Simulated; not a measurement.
**Geometry relaxation, with input and output: GeH$_{5}$O**

System: GeH$_{5}$O, multiplicity 2.
Method: UHF/def2-SVP.

The input holds or restrains some coordinates. It belongs to a series of runs on one base structure; here: pulled along the bonds that form and break, towards end A. Figures and captions count atoms from 1; the log counts them from 0 in places.

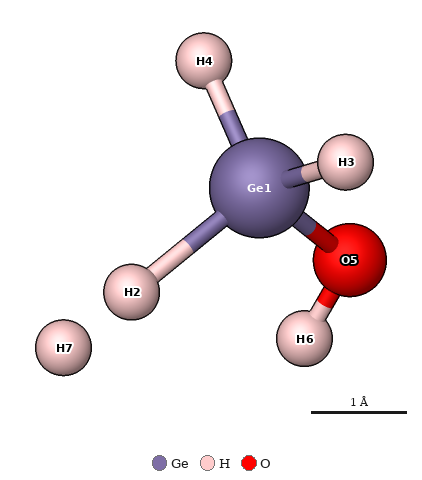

**Figure 1.** The structure as given in the input (ball-and-stick view, seen at a tilt; atoms are numbered from 1 in the order of the input). Sticks mark near contacts.

Input file:
```yaml
crystal:
  periodic: [false, false, false]
  atoms:
    - { symbol: Ge, position_ang: [0.0, 0.0, 0.0] }
    - { symbol: H, position_ang: [0.0, 0.0, 1.8] }
    - { symbol: H, position_ang: [1.4616, 0.0, -0.5162] }
    - { symbol: H, position_ang: [-0.73, 1.2648, -0.5162] }
    - { symbol: O, position_ang: [-0.8337, -1.4443, -0.5894] }
    - { symbol: H, position_ang: [-1.2883, -1.91, 0.183] }
    - { symbol: H, position_ang: [0.0, 0.0, 2.76] }
magnetization:
  spin_polarized: true
  initial_magnetization: 1
basis:
  gaussian: { orbitals: def2-SVP }
hamiltonian:
  xc: hf
relax:
  f_tol: 0.15
  max_steps: 25
  restrain:
    - { distance: [1, 6], at: 1.86, k: 30.0 }
    - { distance: [0, 1], at: 1.55, k: 30.0 }
```

Machine: 1 thread of Intel Xeon (Granite Rapids), 32 GiB of memory available, shared host.

Run as:
```bash
dft run input.yaml --threads 1 --pin off --max-ram 2048MiB --backend cpu --events-out ev --progress --plain --runs-dir out
```

The program's output:
```
The last accepted step is kept in [file] (removed where the run ends without a failure and the disk answers)
Engine: dft, x86_64-unknown-linux-gnu
Functional definition: HF
  exchange = exact_x
  correlation = 0
757 factors; integrals over basis functions are off by at most 5.4e-4 eV
mean field evaluation 1: about -58575.7528 eV, gradient 2.3e1 eV
mean field evaluation 2: about -58575.7763 eV, gradient 2.3e1 eV
mean field evaluation 4: about -58578.2726 eV, gradient 2.3e0 eV
mean field evaluation 8: about -58578.3631 eV, gradient 2.1e-1 eV
mean field -58578.36412548 eV, -2152.7151757700 hartree, gradient 4.1e-5 eV, S^2 0.781741; 0 other end points of the search recorded, 0 dependent functions left out
the calculation of the forces begins
reference -58578.36412548 eV, -2152.7151757700 hartree; 23, 22 occupied and 48, 49 virtual orbitals, 757 factors
relax step   1: F+E_penalty+E_count = -58578.36412548 eV  Δ(F+E_penalty+E_count) = +0.000e0 eV  max|allowed force component| = 2.689e0 eV/Å  E_restraint = 13.08750000 eV  max|allowed force component, restraints' pulls added| = 3.344e1 eV/Å  Δτ_max = 0.0000 Å  (40 SCF iters, accepted)
  distance H 1 - H 6 = 0.9600 Å
  distance Ge 0 - H 1 = 1.8000 Å
these checks for a lower state are left out or cut short: starts, cluster_reference, orbital_swaps, neighbouring_geometries, increment
757 factors; integrals over basis functions are off by at most 7.9e-4 eV
mean field evaluation 16: about -58578.5553 eV, gradient 2.3e-1 eV
mean field -58578.55545612 eV, -2152.7222070413 hartree, gradient 9.9e-6 eV, S^2 0.762188; 0 other end points of the search recorded, 0 dependent functions left out
the calculation of the forces begins
reference -58578.55545612 eV, -2152.7222070413 hartree; 23, 22 occupied and 48, 49 virtual orbitals, 757 factors
relax step   2: F+E_penalty+E_count = -58578.55545612 eV  Δ(F+E_penalty+E_count) = -1.913e-1 eV  max|allowed force component| = 1.501e0 eV/Å  E_restraint = 3.98812152 eV  max|allowed force component, restraints' pulls added| = 1.810e1 eV/Å  Δτ_max = 0.1945 Å  (42 SCF iters, accepted)
  distance H 1 - H 6 = 1.3476 Å
  distance Ge 0 - H 1 = 1.6075 Å
these checks for a lower state are left out or cut short: starts, cluster_reference, orbital_swaps, neighbouring_geometries, increment
757 factors; integrals over basis functions are off by at most 7.8e-4 eV
mean field -58578.75168932 eV, -2152.7294184784 hartree, gradient 2.0e-5 eV, S^2 0.751883; 0 other end points of the search recorded, 0 dependent functions left out
the calculation of the forces begins
reference -58578.75168932 eV, -2152.7294184784 hartree; 23, 22 occupied and 48, 49 virtual orbitals, 757 factors
relax step   3: F+E_penalty+E_count = -58578.75168932 eV  Δ(F+E_penalty+E_count) = -1.962e-1 eV  max|allowed force component| = 1.030e0 eV/Å  E_restraint = 0.42069380 eV  max|allowed force component, restraints' pulls added| = 5.011e0 eV/Å  Δτ_max = 0.1991 Å  (36 SCF iters, accepted)
  distance H 1 - H 6 = 1.7098 Å
  distance Ge 0 - H 1 = 1.4758 Å
these checks for a lower state are left out or cut short: starts, cluster_reference, orbital_swaps, neighbouring_geometries, increment
757 factors; integrals over basis functions are off by at most 8.2e-4 eV
mean field evaluation 32: about -58578.8787 eV, gradient 7.9e-4 eV
mean field -58578.87873264 eV, -2152.7340872344 hartree, gradient 2.2e-5 eV, S^2 0.751256; 0 other end points of the search recorded, 0 dependent functions left out
the calculation of the forces begins
reference -58578.87873264 eV, -2152.7340872344 hartree; 23, 22 occupied and 48, 49 virtual orbitals, 757 factors
relax step   4: F+E_penalty+E_count = -58578.87873264 eV  Δ(F+E_penalty+E_count) = -1.270e-1 eV  max|allowed force component| = 3.366e-1 eV/Å  E_restraint = 0.00096911 eV  max|allowed force component, restraints' pulls added| = 2.215e-1 eV/Å  Δτ_max = 0.1951 Å  (37 SCF iters, accepted)
  distance H 1 - H 6 = 1.8638 Å
  distance Ge 0 - H 1 = 1.5429 Å
these checks for a lower state are left out or cut short: starts, cluster_reference, orbital_swaps, neighbouring_geometries, increment
757 factors; integrals over basis functions are off by at most 8.2e-4 eV
mean field -58578.88557421 eV, -2152.7343386573 hartree, gradient 1.4e-5 eV, S^2 0.751219; 0 other end points of the search recorded, 0 dependent functions left out
the calculation of the forces begins
reference -58578.88557421 eV, -2152.7343386573 hartree; 23, 22 occupied and 48, 49 virtual orbitals, 757 factors
relax step   5: F+E_penalty+E_count = -58578.88557421 eV  Δ(F+E_penalty+E_count) = -6.842e-3 eV  max|allowed force component| = 4.260e-1 eV/Å  E_restraint = 0.00202611 eV  max|allowed force component, restraints' pulls added| = 2.480e-1 eV/Å  Δτ_max = 0.0564 Å  (34 SCF iters, accepted)
  distance H 1 - H 6 = 1.8712 Å
  distance Ge 0 - H 1 = 1.5468 Å
these checks for a lower state are left out or cut short: starts, cluster_reference, orbital_swaps, neighbouring_geometries, increment
757 factors; integrals over basis functions are off by at most 8.2e-4 eV
mean field -58578.89699836 eV, -2152.7347584873 hartree, gradient 1.5e-5 eV, S^2 0.751243; 0 other end points of the search recorded, 0 dependent functions left out
the calculation of the forces begins
reference -58578.89699836 eV, -2152.7347584873 hartree; 23, 22 occupied and 48, 49 virtual orbitals, 757 factors
relax step   6: F+E_penalty+E_count = -58578.89699836 eV  Δ(F+E_penalty+E_count) = -1.142e-2 eV  max|allowed force component| = 4.142e-1 eV/Å  E_restraint = 0.00191227 eV  max|allowed force component, restraints' pulls added| = 2.473e-1 eV/Å  Δτ_max = 0.2000 Å  (39 SCF iters, accepted)
  distance H 1 - H 6 = 1.8708 Å
  distance Ge 0 - H 1 = 1.5466 Å
these checks for a lower state are left out or cut short: starts, cluster_reference, orbital_swaps, neighbouring_geometries, increment
757 factors; integrals over basis functions are off by at most 8.1e-4 eV
mean field -58578.90254386 eV, -2152.7349622805 hartree, gradient 2.2e-5 eV, S^2 0.751240; 0 other end points of the search recorded, 0 dependent functions left out
the calculation of the forces begins
reference -58578.90254386 eV, -2152.7349622805 hartree; 23, 22 occupied and 48, 49 virtual orbitals, 757 factors
relax step   7: F+E_penalty+E_count = -58578.90254386 eV  Δ(F+E_penalty+E_count) = -5.545e-3 eV  max|allowed force component| = 4.268e-1 eV/Å  E_restraint = 0.00199318 eV  max|allowed force component, restraints' pulls added| = 1.116e-1 eV/Å  Δτ_max = 0.1293 Å  (33 SCF iters, accepted)
  distance H 1 - H 6 = 1.8711 Å
  distance Ge 0 - H 1 = 1.5468 Å
757 factors; integrals over basis functions are off by at most 8.1e-4 eV
mean field evaluation 64: about -58578.8988 eV, gradient 2.3e-1 eV
```

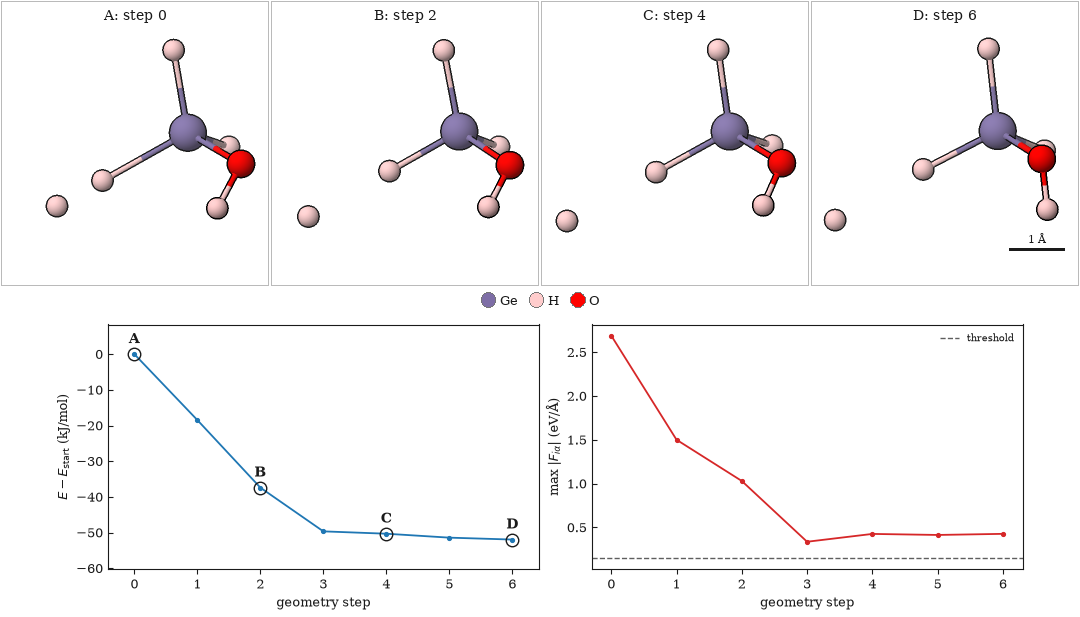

**Figure 2.** Frames of the restrained relaxation (ball-and-stick view, seen at a tilt) above the curves, on which the letters mark them (the first geometry is step 0 here and step 1 in the log).

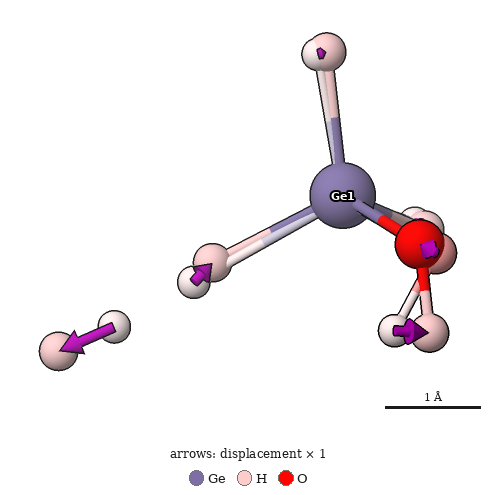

**Figure 3.** Start (faint) and end (solid) with the displacements as pink arrows, at true length (ball-and-stick view, seen at a tilt). The two geometries are laid on each other by the best rigid fit. H7 moves most after the best rigid fit: 0.64 Å. By element the largest moves are H 0.64 Å, O 0.24 Å, Ge 0.04 Å. Among the contacts that change: Ge1–H2 1.800 → 1.547 Å, O5–H6 1.010 → 0.944 Å, Ge1–H3 1.550 → 1.525 Å. Among the angles that change: Ge1–O5–H6 109.5° → 115.2°, H3–Ge1–O5 109.5° → 105.4°. The energy falls by 51.9 kJ/mol in 6 geometry steps. Largest force component: 2.7 eV/Å at the start, 0.43 eV/Å at the end. (Atoms are counted from 1 in the order of the input.)

```
mean field -58578.90254386 eV, -2152.7349622805 hartree, gradient 2.2e-5 eV, S^2 0.751240; 1 other end points of the search recorded, 0 dependent functions left out
the calculation of the forces begins
reference -58578.90254386 eV, -2152.7349622805 hartree; 23, 22 occupied and 48, 49 virtual orbitals, 757 factors
Total energy: -58578.90254386 eV, -2152.7349622805 hartree
Atom 0 at     0.031591    -0.010426    -0.013720 Å, force     0.016868    -0.007271     0.075235 eV/Å
Atom 1 at     0.070407     0.104111     1.528346 Å, force     0.004935    -0.025878    -0.426767 eV/Å
Atom 2 at     1.437659     0.011688    -0.604162 Å, force     0.014851     0.015485    -0.007349 eV/Å
Atom 3 at    -0.829825     1.127692    -0.578186 Å, force     0.003600     0.005105    -0.017900 eV/Å
Atom 4 at    -0.653296    -1.572691    -0.486102 Å, force     0.009163     0.111575     0.086410 eV/Å
Atom 5 at    -1.502656    -1.765512    -0.122247 Å, force    -0.048111    -0.088241    -0.036511 eV/Å
Atom 6 at     0.055719     0.015638     3.397270 Å, force    -0.001306    -0.010775     0.326882 eV/Å
Dipole moment:    -0.171983     0.203329     0.186422 e Å
```

Trajectory as extended XYZ (Å, eV, eV/Å), 7 frames, from step=1 to step=7:
```
7
Properties=species:S:1:pos:R:3:forces:R:3 step=1 energy=-58578.36413
Ge    0.0000    0.0000    0.0000    0.3534   0.5438  -0.8018
H     0.0000    0.0000    1.8000   -0.0125  -0.0175   1.0553
H     1.4616    0.0000   -0.5162   -0.2619  -0.0773   0.0776
H    -0.7300    1.2648   -0.5162    0.0614  -0.1861   0.0883
O    -0.8337   -1.4443   -0.5894   -1.4336  -1.4943   2.6893
H    -1.2883   -1.9100    0.1830    1.2933   1.2347  -2.6045
H     0.0000    0.0000    2.7600   -0.0001  -0.0033  -0.5041
7
Properties=species:S:1:pos:R:3:forces:R:3 step=2 energy=-58578.55546
Ge    0.0023    0.0038   -0.0020    0.1889   0.2999   0.1202
H    -0.0001   -0.0002    1.6055   -0.0172  -0.0215  -1.0044
H     1.4587   -0.0013   -0.5155   -0.2630  -0.0859   0.0467
H    -0.7296    1.2628   -0.5153    0.0669  -0.2029   0.0651
O    -0.8399   -1.4504   -0.5721   -0.5902  -0.5374   1.5010
H    -1.2818   -1.9042    0.1675    0.6157   0.5503  -1.3655
H     0.0000   -0.0001    2.9531   -0.0011  -0.0025   0.6369
7
Properties=species:S:1:pos:R:3:forces:R:3 step=3 energy=-58578.75169
Ge    0.0056    0.0100   -0.0335    0.0114   0.0344  -1.0301
H    -0.0005   -0.0003    1.4423    0.0013   0.0104   0.9950
H     1.4548   -0.0040   -0.5177   -0.0323  -0.0762  -0.1977
H    -0.7295    1.2598   -0.5167   -0.0323  -0.0030  -0.1783
O    -0.8439   -1.4545   -0.5604    0.0244   0.0579   0.1521
H    -1.2769   -1.9002    0.1551    0.0281  -0.0219  -0.2473
H    -0.0001   -0.0002    3.1521   -0.0006  -0.0016   0.5063
7
Properties=species:S:1:pos:R:3:forces:R:3 step=4 energy=-58578.87873
Ge    0.0051    0.0158   -0.0597    0.0184   0.0010   0.0787
H     0.0037    0.0105    1.4832    0.0232   0.0544  -0.3354
H     1.4411   -0.0190   -0.5885   -0.0463  -0.0301  -0.0384
H    -0.7313    1.2536   -0.5824   -0.0020  -0.0350  -0.0230
O    -0.8374   -1.4497   -0.5899    0.0460   0.0882   0.1001
H    -1.2760   -1.9066    0.1113   -0.0391  -0.0770  -0.1186
H     0.0044    0.0060    3.3471   -0.0002  -0.0016   0.3366
7
Properties=species:S:1:pos:R:3:forces:R:3 step=5 energy=-58578.88557
Ge    0.0024    0.0103   -0.0408    0.0248   0.0103  -0.0507
H     0.0092    0.0243    1.5058   -0.0119  -0.0260  -0.4260
H     1.4285   -0.0303   -0.5904    0.0160   0.0000   0.0174
H    -0.7354    1.2395   -0.5782   -0.0163   0.0187   0.0204
O    -0.8269   -1.4476   -0.6120    0.0014   0.0352   0.2480
H    -1.2930   -1.9223    0.0599   -0.0166  -0.0404  -0.1386
H     0.0247    0.0366    3.3769    0.0026   0.0023   0.3294
7
Properties=species:S:1:pos:R:3:forces:R:3 step=6 energy=-58578.89700
Ge    0.0306    0.0045   -0.0285   -0.1501  -0.2244   0.1210
H     0.0694    0.0494    1.5169    0.0173   0.0196  -0.4142
H     1.4414    0.0011   -0.6111   -0.0158   0.0193  -0.0287
H    -0.7952    1.1856   -0.5539    0.0264   0.0072  -0.0149
O    -0.7117   -1.5223   -0.5434   -0.1192  -0.0055   0.1614
H    -1.4487   -1.8548   -0.0459    0.2473   0.1840  -0.1522
H     0.0237    0.0471    3.3871   -0.0060  -0.0001   0.3276
7
Properties=species:S:1:pos:R:3:forces:R:3 step=7 energy=-58578.90254
Ge    0.0316   -0.0104   -0.0137    0.0169  -0.0073   0.0752
H     0.0704    0.1041    1.5283    0.0049  -0.0259  -0.4268
H     1.4377    0.0117   -0.6042    0.0149   0.0155  -0.0073
H    -0.8298    1.1277   -0.5782    0.0036   0.0051  -0.0179
O    -0.6533   -1.5727   -0.4861    0.0092   0.1116   0.0864
H    -1.5027   -1.7655   -0.1222   -0.0481  -0.0882  -0.0365
H     0.0557    0.0156    3.3973   -0.0013  -0.0108   0.3269
```

Results in brief:

| quantity | value |
| --- | --- |
| outcome | converged under the restraints of the input |
| total energy | −58578.9025 eV |
| mean-field energy | −58578.9025 eV |
| ⟨S²⟩ | 0.751 |
| largest force (length of the vector) at the end, held atoms and coordinates included | 0.428 eV/Å |
| wall time | 6.2 s |
| peak memory | 0.16 GiB |
